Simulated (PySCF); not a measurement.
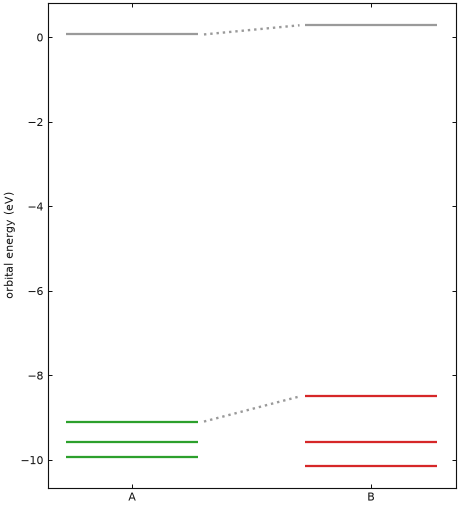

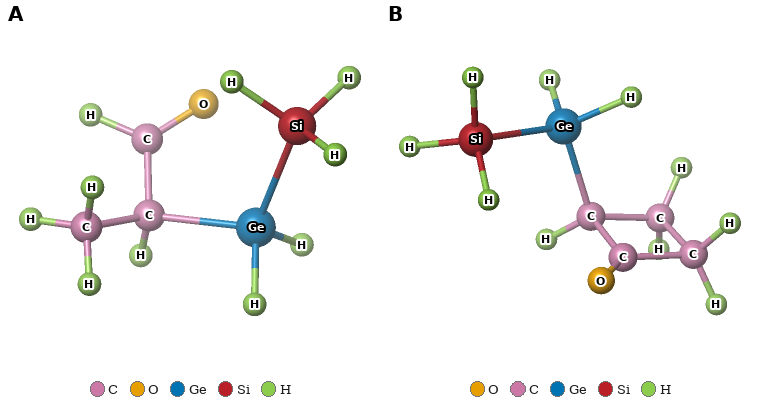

Related molecules: A is C₃H₁₀GeOSi, SMILES C[C@@H](C=O)[GeH2][SiH3], singlet; B is C₄H₁₀GeOSi, SMILES O=C1CC[C@@H]1[GeH2][SiH3], singlet. Frontier orbital energies, CAM-B3LYP/def2-SVPD in PySCF 2.14.0, at a GFN2-xTB geometry (no frequency check); drawn are at most three filled levels and, in grey, the LUMO with any level within 0.03 eV of it; dotted lines join the HOMOs and the LUMOs.

**What does the change do to the frontier levels?**

From A to B the HOMO rises by 0.59 eV and the LUMO rises by 0.22 eV, so the separation goes from 9.16 to 8.78 eV.

Limits of at least one run: empty levels above zero depend strongly on the basis; one conformer of a flexible molecule; the tight-binding geometry is rougher than a DFT one and adds to the error.

Of two timed runs behind this (TDDFT CAM-B3LYP/def2-SVPD; inputs of 16 to 17 atoms), the shorter took 70 s of wall time and the longer 1.7 min, on one thread of Arm Neoverse V1. The hosts were shared with other jobs, which can slow a run.
